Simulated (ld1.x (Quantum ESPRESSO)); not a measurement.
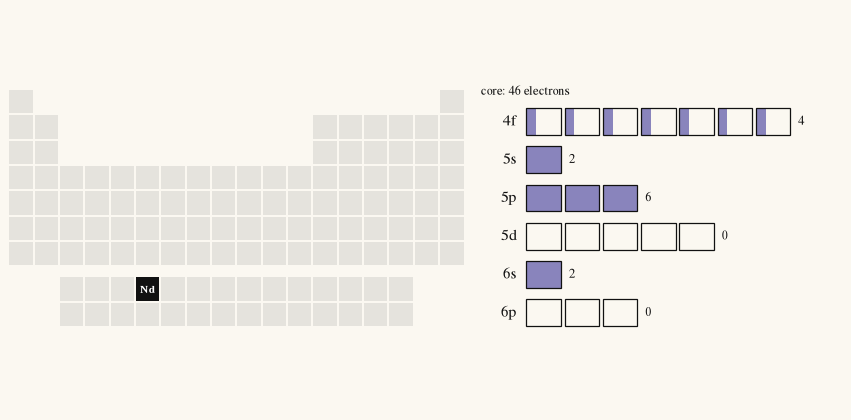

Left, the place of neodymium in the periodic table; right, the valence shells of the reference configuration: a box for each of the 2l + 1 orbitals, shaded by the share of the shell that is filled, with the electron count at the right.

## Pseudopotential generation: Nd (part 1 of 2)

- system: neodymium (Nd, Z = 60), core [Kr] 4d10, reference valence 4f4 5s2 5p6 5d0 6s2 6p0, valence charge 14.
- method: ultrasoft potential, PBE, fully relativistic, made with ld1.x (Quantum ESPRESSO) 7.5

## Input file
```
 &input
   title='Nd', zed=60., rel=2, dft='PBE', iswitch=3,
   config='[Xe] 4f4 5d0 6s2 6p0', rel_dist='average',
   nld=7, rlderiv=4.25, eminld=-5.0, emaxld=5.0, deld=0.02
 /
 &inputp
   pseudotype=3, tm=.true., lloc=-2, rcloc=1.90,
   nlcc=.true., rcore=0.70,
   file_pseudopw='Nd.UPF', file_wfcaegen='ae.wfc', file_wfcncgen='nc.wfc', file_beta='beta', file_chi='chi', file_wfcusgen='us.wfc'
 /
8
5S  1  0   2.00   0.00  1.90  2.10  0.0
6S  2  0   2.00   0.00  1.90  2.10  0.0
5P  2  1   6.00   0.00  2.25  2.60  0.0
6P  3  1   0.00   0.00  2.25  2.60  0.0
5D  3  2   0.00   0.00  3.50  3.90  0.0
5D  3  2   0.00   0.80  3.50  3.90  0.0
4F  4  3   4.00   0.00  0.80  1.15  0.0
4F  4  3   0.00   0.30  0.80  1.15  0.0
 &test
   configts(1)='4f4 5s2 5p6 5d0 6s2 6p0'
 /
```

## Input of the test run
```
 &input
   title='Nd', zed=60., rel=2, dft='PBE', iswitch=2,
   config='[Xe] 4f4 5d0 6s2 6p0', rel_dist='average'
 /
 &test
   file_pseudo='Nd.UPF', nconf=8,
   configts(1)='4f4 5s2 5p6 5d0 6s2 6p0',
   configts(2)='4f4 5s2 5p6 5d0 6s1 6p0',
   configts(3)='4f4 5s2 5p6 5d0 6s0 6p0',
   configts(4)='4f3 5s2 5p6 5d0 6s0 6p0',
   configts(5)='4f4 5s2 5p6 5d0 6s0 6p2',
   configts(6)='4f4 5s2 5p6 5d0 6s0 6p1',
   configts(7)='4f4 5s2 5p6 5d0 6s1 6p1',
   configts(8)='4f4 5s2 5p6 5d0 6s1.5 6p0'
 /
```

Launched with:
```bash
ld1.x < Nd.in > Nd.out
```

## The program's output
```
     Program LD1 v.7.5
 state nlj           4           3   2.5000000000000000       not converged
 state nlj           4           3   3.5000000000000000       not converged
     --------------------------- All-electron run ----------------------------

     Nd
     dirac relativistic calculation

     atomic number is 60.00
     dft =PBE   lsd =0 sic =0 latt =0  beta=0.20 tr2=1.0E-14
     Exchange-correlation= PBE
                           (   1   4   3   4   0   0   0)
     mesh =1257 r(mesh) = 100.04854 a.u. xmin = -7.00 dx = 0.01250
     1 Ry =  13.60569312 eV, c = 137.03599908

     n l j   nl                  e(Ry)          e(Ha)          e(eV)
     Spin orbit split results
     1 0 0.5 1S 1( 2.00)     -3187.1460     -1593.5730    -43363.3302
     2 0 0.5 2S 1( 2.00)      -515.2650      -257.6325     -7010.5373
     2 1 0.5 2P 1( 2.00)      -487.4394      -243.7197     -6631.9503
     2 1 1.5 2P 1( 4.00)      -449.2141      -224.6071     -6111.8696
     3 0 0.5 3S 1( 2.00)      -111.7890       -55.8945     -1520.9666
     3 1 0.5 3P 1( 2.00)       -99.9141       -49.9571     -1359.4009
     3 1 1.5 3P 1( 4.00)       -92.2831       -46.1416     -1255.5757
     4 0 0.5 4S 1( 2.00)       -22.2313       -11.1157      -302.4729
     4 1 0.5 4P 1( 2.00)       -17.7508        -8.8754      -241.5123
     4 1 1.5 4P 1( 4.00)       -16.0964        -8.0482      -219.0031
     3 2 1.5 3D 1( 4.00)       -71.6193       -35.8096      -974.4297
     3 2 2.5 3D 1( 6.00)       -69.9699       -34.9849      -951.9886
     5 0 0.5 5S 1( 2.00)        -2.9698        -1.4849       -40.4063
     5 1 0.5 5P 1( 2.00)        -1.7783        -0.8891       -24.1944
     5 1 1.5 5P 1( 4.00)        -1.5563        -0.7782       -21.1750
     4 2 1.5 4D 1( 4.00)        -8.7373        -4.3686      -118.8768
     4 2 2.5 4D 1( 6.00)        -8.4450        -4.2225      -114.9000
     4 3 2.5 4F 1( 1.71)        -0.1455        -0.0727        -1.9793
     4 3 3.5 4F 1( 2.29)        -0.1159        -0.0579        -1.5768
     5 2 1.5 5D 1( 0.00)        -0.1484        -0.0742        -2.0192
     5 2 2.5 5D 1( 0.00)        -0.1361        -0.0681        -1.8522
     6 0 0.5 6S 1( 2.00)        -0.2574        -0.1287        -3.5021
     6 1 0.5 6P 1( 0.00)        -0.0994        -0.0497        -1.3523
     6 1 1.5 6P 1( 0.00)        -0.0870        -0.0435        -1.1832
     Averaged results
     1 0     1S 1( 2.00)     -3187.1460     -1593.5730    -43363.3302
     2 0     2S 1( 2.00)      -515.2650      -257.6325     -7010.5373
     2 1     2P 1( 6.00)      -461.9559      -230.9779     -6285.2298
     3 0     3S 1( 2.00)      -111.7890       -55.8945     -1520.9666
     3 1     3P 1( 6.00)       -94.8268       -47.4134     -1290.1841
     4 0     4S 1( 2.00)       -22.2313       -11.1157      -302.4729
     4 1     4P 1( 6.00)       -16.6479        -8.3239      -226.5062
     3 2     3D 1(10.00)       -70.6296       -35.3148      -960.9650
     5 0     5S 1( 2.00)        -2.9698        -1.4849       -40.4063
     5 1     5P 1( 6.00)        -1.6303        -0.8152       -22.1815
     4 2     4D 1(10.00)        -8.5619        -4.2810      -116.4907
     4 3     4F 1( 4.00)        -0.1286        -0.0643        -1.7493
     5 2     5D 1( 0.00)        -0.1410        -0.0705        -1.9190
     6 0     6S 1( 2.00)        -0.2574        -0.1287        -3.5021
     6 1     6P 1( 0.00)        -0.0911        -0.0456        -1.2395

     final scf error:  4.9E-15 reached in  33 iterations

     Etot =  -19259.758999 Ry,   -9629.879499 Ha, -262042.370558 eV

     Ekin =   20772.418145 Ry,   10386.209073 Ha,  282623.146704 eV
     Encl =  -47060.325569 Ry,  -23530.162784 Ha, -640288.347958 eV
     Eh   =    7474.364407 Ry,    3737.182204 Ha,  101693.908413 eV
     Exc  =    -446.215982 Ry,    -223.107991 Ha,   -6071.077717 eV

     normalization and overlap integrals

     s(1S/1S) =  1.000000  <r> =   0.0236  <r2> =    0.0008  r(max) =   0.0151
     s(2S/2S) =  1.000000  <r> =   0.1005  <r2> =    0.0120  r(max) =   0.0857
     s(2P/2P) =  1.000000  <r> =   0.0842  <r2> =    0.0088  r(max) =   0.0651
     s(2P/2P) =  1.000000  <r> =   0.0906  <r2> =    0.0100  r(max) =   0.0702
     s(3S/3S) =  1.000000  <r> =   0.2659  <r2> =    0.0809  r(max) =   0.2449
     s(3P/3P) =  1.000000  <r> =   0.2556  <r2> =    0.0760  r(max) =   0.2301
     s(3P/3P) =  1.000000  <r> =   0.2681  <r2> =    0.0833  r(max) =   0.2419
     s(4S/4S) =  1.000000  <r> =   0.6072  <r2> =    0.4163  r(max) =   0.5659
     s(4P/4P) =  1.000000  <r> =   0.6237  <r2> =    0.4427  r(max) =   0.5730
     s(4P/4P) =  1.000000  <r> =   0.6519  <r2> =    0.4834  r(max) =   0.5949
     s(3D/3D) =  1.000000  <r> =   0.2394  <r2> =    0.0676  r(max) =   0.1956
     s(3D/3D) =  1.000000  <r> =   0.2433  <r2> =    0.0697  r(max) =   0.1980
     s(5S/5S) =  1.000000  <r> =   1.4737  <r2> =    2.4439  r(max) =   1.3240
     s(5P/5P) =  1.000000  <r> =   1.6665  <r2> =    3.1565  r(max) =   1.4451
     s(5P/5P) =  1.000000  <r> =   1.7589  <r2> =    3.5201  r(max) =   1.5192
     s(4D/4D) =  1.000000  <r> =   0.7013  <r2> =    0.5710  r(max) =   0.6176
     s(4D/4D) =  1.000000  <r> =   0.7114  <r2> =    0.5875  r(max) =   0.6254
     s(4F/4F) =  1.000000  <r> =   1.1165  <r2> =    1.7900  r(max) =   0.6575
     s(4F/4F) =  1.000000  <r> =   1.1423  <r2> =    1.9029  r(max) =   0.6657
     s(5D/5D) =  1.000000  <r> =   3.2591  <r2> =   13.2357  r(max) =   2.2104
     s(5D/5D) =  1.000000  <r> =   3.3705  <r2> =   14.1836  r(max) =   2.2663
     s(6S/6S) =  1.000000  <r> =   4.4371  <r2> =   22.3465  r(max) =   3.7835
     s(6P/6P) =  1.000000  <r> =   5.9190  <r2> =   40.2403  r(max) =   4.8581
     s(6P/6P) =  1.000000  <r> =   6.2390  <r2> =   44.6998  r(max) =   5.1072

     ------------------------ End of All-electron run ------------------------

     --------------------- Generating US pseudopotential ---------------------

      Generating local potential from pseudized AE potential:
      Matching radius rcloc =   1.9000
      Enforcing V''(0)=0 (lloc=-2)

      Local pseudo, rcloc= 1.879 Estimated cut-off energy=     8.93 Ry

      Computing core charge for nlcc:

       r > 0.71 : true rho core
       r < 0.71 : rho core = a sin(br)/r    a=  64.15  b=   3.42

      Integrated core pseudo-charge :  20.94

     Fully relativistic calculation: |psi|^2

     Wfc 5S LC norm =  0.99978008 SC norm =  0.00021992 missing  0.00000000

     Wfc 6S LC norm =  0.99997669 SC norm =  0.00002219 missing  0.00000111

     Wfc 5P LC norm =  0.99982801 SC norm =  0.00017199 missing  0.00000000

     Wfc 5P LC norm =  0.99984478 SC norm =  0.00015520 missing  0.00000002

     Wfc 6P LC norm =  0.99998758 SC norm =  0.00001231 missing  0.00000011

     Wfc 6P LC norm =  0.99998872 SC norm =  0.00000954 missing  0.00000175

     Wfc 5D LC norm =  0.99995069 SC norm =  0.00004930 missing  0.00000001

     Wfc 5D LC norm =  0.99995380 SC norm =  0.00004470 missing  0.00000150

     Wfc 4F LC norm =  0.99963023 SC norm =  0.00036977 missing  0.00000000

     Wfc 4F LC norm =  0.99963852 SC norm =  0.00036139 missing  0.00000009

      Wfc   5S  rcut= 1.879  Using Troullier-Martins method
      Wfc-us  5S rcutus= 2.076  Estimated cut-off energy=    12.34 Ry

      Wfc   6S  rcut= 1.879  Using Troullier-Martins method
      Wfc-us  6S rcutus= 2.076  Estimated cut-off energy=    23.52 Ry

      Wfc   5P  rcut= 2.238  Using Troullier-Martins method
      Wfc-us  5P rcutus= 2.600  Estimated cut-off energy=    12.62 Ry

      Wfc   5P  rcut= 2.238  Using Troullier-Martins method
      Wfc-us  5P rcutus= 2.600  Estimated cut-off energy=    12.48 Ry

      Wfc   6P  rcut= 2.238  Using Troullier-Martins method
      Wfc-us  6P rcutus= 2.600  Estimated cut-off energy=    23.20 Ry

      Wfc   6P  rcut= 2.238  Using Troullier-Martins method
      Wfc-us  6P rcutus= 2.600  Estimated cut-off energy=    22.50 Ry

      Wfc   5D  rcut= 3.510  Using Troullier-Martins method
      Wfc-us  5D rcutus= 3.879  Estimated cut-off energy=     7.66 Ry

      Wfc   5D  rcut= 3.510  Using Troullier-Martins method
      Wfc-us  5D rcutus= 3.879  Estimated cut-off energy=     7.64 Ry

      Wfc   5D  rcut= 3.510  Using Troullier-Martins method
      Wfc-us  5D rcutus= 3.879  Estimated cut-off energy=    14.50 Ry

      Wfc   5D  rcut= 3.510  Using Troullier-Martins method
      Wfc-us  5D rcutus= 3.879  Estimated cut-off energy=    14.44 Ry

      Wfc   4F  rcut= 0.803  Using Troullier-Martins method
      Wfc-us  4F rcutus= 1.140  Estimated cut-off energy=   120.25 Ry

      Wfc   4F  rcut= 0.803  Using Troullier-Martins method
      Wfc-us  4F rcutus= 1.140  Estimated cut-off energy=   120.17 Ry

      Wfc   4F  rcut= 0.803  Using Troullier-Martins method
      Wfc-us  4F rcutus= 1.140  Estimated cut-off energy=   122.56 Ry

      Wfc   4F  rcut= 0.803  Using Troullier-Martins method
      Wfc-us  4F rcutus= 1.140  Estimated cut-off energy=   122.27 Ry

     ------------------- End of pseudopotential generation -------------------

 state nlj           4           3   2.5000000000000000       not converged
 state nlj           4           3   3.5000000000000000       not converged
     --------------------------- All-electron run ----------------------------

     Nd
     dirac relativistic calculation

     atomic number is 60.00
     dft =PBE   lsd =0 sic =0 latt =0  beta=0.20 tr2=1.0E-14
     Exchange-correlation= PBE
                           (   1   4   3   4   0   0   0)
     mesh =1257 r(mesh) = 100.04854 a.u. xmin = -7.00 dx = 0.01250
     1 Ry =  13.60569312 eV, c = 137.03599908

     n l j   nl                  e(Ry)          e(Ha)          e(eV)
     Spin orbit split results
     1 0 0.5 1S 1( 2.00)     -3187.1460     -1593.5730    -43363.3302
     2 0 0.5 2S 1( 2.00)      -515.2650      -257.6325     -7010.5373
     2 1 0.5 2P 1( 2.00)      -487.4394      -243.7197     -6631.9503
     2 1 1.5 2P 1( 4.00)      -449.2141      -224.6071     -6111.8696
     3 0 0.5 3S 1( 2.00)      -111.7890       -55.8945     -1520.9666
     3 1 0.5 3P 1( 2.00)       -99.9141       -49.9571     -1359.4009
     3 1 1.5 3P 1( 4.00)       -92.2831       -46.1416     -1255.5757
     4 0 0.5 4S 1( 2.00)       -22.2313       -11.1157      -302.4729
     4 1 0.5 4P 1( 2.00)       -17.7508        -8.8754      -241.5123
     4 1 1.5 4P 1( 4.00)       -16.0964        -8.0482      -219.0031
     3 2 1.5 3D 1( 4.00)       -71.6193       -35.8096      -974.4297
     3 2 2.5 3D 1( 6.00)       -69.9699       -34.9849      -951.9886
     5 0 0.5 5S 1( 2.00)        -2.9698        -1.4849       -40.4063
     5 1 0.5 5P 1( 2.00)        -1.7783        -0.8891       -24.1944
     5 1 1.5 5P 1( 4.00)        -1.5563        -0.7782       -21.1750
     4 2 1.5 4D 1( 4.00)        -8.7373        -4.3686      -118.8768
     4 2 2.5 4D 1( 6.00)        -8.4450        -4.2225      -114.9000
     4 3 2.5 4F 1( 1.71)        -0.1455        -0.0727        -1.9793
     4 3 3.5 4F 1( 2.29)        -0.1159        -0.0579        -1.5768
     5 2 1.5 5D 1( 0.00)        -0.1484        -0.0742        -2.0192
     5 2 2.5 5D 1( 0.00)        -0.1361        -0.0681        -1.8522
     6 0 0.5 6S 1( 2.00)        -0.2574        -0.1287        -3.5021
     6 1 0.5 6P 1( 0.00)        -0.0994        -0.0497        -1.3523
     6 1 1.5 6P 1( 0.00)        -0.0870        -0.0435        -1.1832
     Averaged results
     1 0     1S 1( 2.00)     -3187.1460     -1593.5730    -43363.3302
     2 0     2S 1( 2.00)      -515.2650      -257.6325     -7010.5373
     2 1     2P 1( 6.00)      -461.9559      -230.9779     -6285.2298
     3 0     3S 1( 2.00)      -111.7890       -55.8945     -1520.9666
     3 1     3P 1( 6.00)       -94.8268       -47.4134     -1290.1841
     4 0     4S 1( 2.00)       -22.2313       -11.1157      -302.4729
     4 1     4P 1( 6.00)       -16.6479        -8.3239      -226.5062
     3 2     3D 1(10.00)       -70.6296       -35.3148      -960.9650
     5 0     5S 1( 2.00)        -2.9698        -1.4849       -40.4063
     5 1     5P 1( 6.00)        -1.6303        -0.8152       -22.1815
     4 2     4D 1(10.00)        -8.5619        -4.2810      -116.4907
     4 3     4F 1( 4.00)        -0.1286        -0.0643        -1.7493
     5 2     5D 1( 0.00)        -0.1410        -0.0705        -1.9190
     6 0     6S 1( 2.00)        -0.2574        -0.1287        -3.5021
     6 1     6P 1( 0.00)        -0.0911        -0.0456        -1.2395

     final scf error:  4.9E-15 reached in  33 iterations

     Etot =  -19259.758999 Ry,   -9629.879499 Ha, -262042.370558 eV

     Ekin =   20772.418145 Ry,   10386.209073 Ha,  282623.146704 eV
     Encl =  -47060.325569 Ry,  -23530.162784 Ha, -640288.347958 eV
     Eh   =    7474.364407 Ry,    3737.182204 Ha,  101693.908413 eV
     Exc  =    -446.215982 Ry,    -223.107991 Ha,   -6071.077717 eV

     normalization and overlap integrals

     s(1S/1S) =  1.000000  <r> =   0.0236  <r2> =    0.0008  r(max) =   0.0151
     s(2S/2S) =  1.000000  <r> =   0.1005  <r2> =    0.0120  r(max) =   0.0857
     s(2P/2P) =  1.000000  <r> =   0.0842  <r2> =    0.0088  r(max) =   0.0651
     s(2P/2P) =  1.000000  <r> =   0.0906  <r2> =    0.0100  r(max) =   0.0702
     s(3S/3S) =  1.000000  <r> =   0.2659  <r2> =    0.0809  r(max) =   0.2449
     s(3P/3P) =  1.000000  <r> =   0.2556  <r2> =    0.0760  r(max) =   0.2301
     s(3P/3P) =  1.000000  <r> =   0.2681  <r2> =    0.0833  r(max) =   0.2419
     s(4S/4S) =  1.000000  <r> =   0.6072  <r2> =    0.4163  r(max) =   0.5659
     s(4P/4P) =  1.000000  <r> =   0.6237  <r2> =    0.4427  r(max) =   0.5730
     s(4P/4P) =  1.000000  <r> =   0.6519  <r2> =    0.4834  r(max) =   0.5949
     s(3D/3D) =  1.000000  <r> =   0.2394  <r2> =    0.0676  r(max) =   0.1956
     s(3D/3D) =  1.000000  <r> =   0.2433  <r2> =    0.0697  r(max) =   0.1980
     s(5S/5S) =  1.000000  <r> =   1.4737  <r2> =    2.4439  r(max) =   1.3240
     s(5P/5P) =  1.000000  <r> =   1.6665  <r2> =    3.1565  r(max) =   1.4451
     s(5P/5P) =  1.000000  <r> =   1.7589  <r2> =    3.5201  r(max) =   1.5192
     s(4D/4D) =  1.000000  <r> =   0.7013  <r2> =    0.5710  r(max) =   0.6176
     s(4D/4D) =  1.000000  <r> =   0.7114  <r2> =    0.5875  r(max) =   0.6254
     s(4F/4F) =  1.000000  <r> =   1.1165  <r2> =    1.7900  r(max) =   0.6575
     s(4F/4F) =  1.000000  <r> =   1.1423  <r2> =    1.9029  r(max) =   0.6657
     s(5D/5D) =  1.000000  <r> =   3.2591  <r2> =   13.2357  r(max) =   2.2104
     s(5D/5D) =  1.000000  <r> =   3.3705  <r2> =   14.1836  r(max) =   2.2663
     s(6S/6S) =  1.000000  <r> =   4.4371  <r2> =   22.3465  r(max) =   3.7835
     s(6P/6P) =  1.000000  <r> =   5.9190  <r2> =   40.2403  r(max) =   4.8581
     s(6P/6P) =  1.000000  <r> =   6.2390  <r2> =   44.6998  r(max) =   5.1072

     ------------------------ End of All-electron run ------------------------

     Computing logarithmic derivative in   4.26066

       Warning: n=3, l=2 expected 0 nodes, found 1
       Setting wfc to zero for this iteration
       (This warning will only be printed once per wavefunction)

       Zero norm: self consistency problem; state:  7 (l=  2, j=2.5)
     Computing logarithmic derivative in   4.26066
     Computing the partial wave expansion
     R is outside the sphere for l=    0 j= 0.50
     R is outside the sphere for l=    0 j= 0.50
     R is outside the sphere for l=    1 j= 0.50
     R is outside the sphere for l=    1 j= 0.50
     R is outside the sphere for l=    1 j= 1.50
     R is outside the sphere for l=    1 j= 1.50
     R is outside the sphere for l=    2 j= 1.50
     R is outside the sphere for l=    2 j= 1.50
     R is outside the sphere for l=    2 j= 2.50
     R is outside the sphere for l=    2 j= 2.50
     R is outside the sphere for l=    3 j= 2.50
     R is outside the sphere for l=    3 j= 2.50
     R is outside the sphere for l=    3 j= 3.50
     R is outside the sphere for l=    3 j= 3.50

     ---------------------- Testing the pseudopotential ----------------------

     Nd
     dirac relativistic calculation

     atomic number is 60.00   valence charge is 14.00
     dft =PBE   lsd =0 sic =0 latt =0  beta=0.20 tr2=1.0E-14
     mesh =1257 r(mesh) = 100.04854 xmin = -7.00 dx = 0.01250

     n l  j  nl             e AE (Ry)       e PS (Ry)    De AE-PS (Ry)
     4 3 2.5 4F   1( 1.71)       -0.14548       -0.24290        0.09742  !
     4 3 3.5 4F   1( 2.29)       -0.11589       -0.21249        0.09660  !
     1 0 0.5 5S   1( 2.00)       -2.96981       -3.04873        0.07892  !
     2 1 0.5 5P   1( 2.00)       -1.77826       -1.85361        0.07535  !
     2 1 1.5 5P   1( 4.00)       -1.55634       -1.63028        0.07395  !
     3 2 1.5 5D   1( 0.00)       -0.14841       -0.19293        0.04452  !
     3 2 2.5 5D   1( 0.00)       -0.13613       -0.13613        0.00000
     2 0 0.5 6S   1( 2.00)       -0.25740       -0.23722       -0.02018  !
     3 1 0.5 6P   1( 0.00)       -0.09939       -0.10387        0.00448
     3 1 1.5 6P   1( 0.00)       -0.08696       -0.09409        0.00713  !

     eps = 4.3E-15  iter = 29

     Etot =  -19259.758999 Ry,   -9629.879499 Ha, -262042.370558 eV
     Etotps =  -175.807164 Ry,     -87.903582 Ha,   -2391.978326 eV

     Ekin =      59.698278 Ry,      29.849139 Ha,     812.236444 eV
     Encl =    -235.444174 Ry,    -117.722087 Ha,   -3203.381176 eV
     Ehrt =     100.160477 Ry,      50.080238 Ha,    1362.752711 eV
     Ecxc =     -81.350319 Ry,     -40.675159 Ha,   -1106.827476 eV
     (Ecc =     -60.531116 Ry,     -30.265558 Ha,    -823.567789 eV)
     Epseu=     -18.871426 Ry,      -9.435713 Ha,    -256.758829 eV

     ---------------------- End of pseudopotential test ----------------------
```

## Output of the test run (extracts)
```
     ---------------------- Testing the pseudopotential ----------------------

     Nd
     dirac relativistic calculation

     atomic number is 60.00   valence charge is 14.00
     dft =PBE   lsd =0 sic =0 latt =0  beta=0.20 tr2=1.0E-14
     mesh =1257 r(mesh) = 100.04854 xmin = -7.00 dx = 0.01250

     n l  j  nl             e AE (Ry)       e PS (Ry)    De AE-PS (Ry)
     4 3 2.5 4F   1( 1.71)       -0.14548       -0.24290        0.09742  !
     4 3 3.5 4F   1( 2.29)       -0.11589       -0.21249        0.09660  !
     1 0 0.5 5S   1( 2.00)       -2.96981       -3.04873        0.07892  !
     2 1 0.5 5P   1( 2.00)       -1.77826       -1.85361        0.07535  !
     2 1 1.5 5P   1( 4.00)       -1.55634       -1.63028        0.07395  !
     3 2 1.5 5D   1( 0.00)       -0.14841       -0.19293        0.04452  !
     3 2 2.5 5D   1( 0.00)       -0.13613       -0.13613        0.00000
     2 0 0.5 6S   1( 2.00)       -0.25740       -0.23722       -0.02018  !
     3 1 0.5 6P   1( 0.00)       -0.09939       -0.10387        0.00448
     3 1 1.5 6P   1( 0.00)       -0.08696       -0.09409        0.00713  !

     eps = 4.3E-15  iter = 29

     Etot =  -19259.758999 Ry,   -9629.879499 Ha, -262042.370558 eV
     Etotps =  -175.807164 Ry,     -87.903582 Ha,   -2391.978326 eV

     Ekin =      59.698278 Ry,      29.849139 Ha,     812.236444 eV
     Encl =    -235.444174 Ry,    -117.722087 Ha,   -3203.381175 eV
     Ehrt =     100.160477 Ry,      50.080238 Ha,    1362.752711 eV
     Ecxc =     -81.350319 Ry,     -40.675159 Ha,   -1106.827476 eV
     (Ecc =     -60.531116 Ry,     -30.265558 Ha,    -823.567789 eV)
     Epseu=     -18.871426 Ry,      -9.435713 Ha,    -256.758829 eV

     ---------------------- End of pseudopotential test ----------------------
```

(Continued in part 2.) Outcome of the run: generated, but the overlap operator is not positive, so unusable; the Bessel test doesn't meet the 5s level; the pseudo-atom misses its reference levels by up to 1.33 eV (4f); ld1.x warns of wrong node counts.

Time and hardware: the calculation behind this took 4.8 s on one thread (processor not recorded).
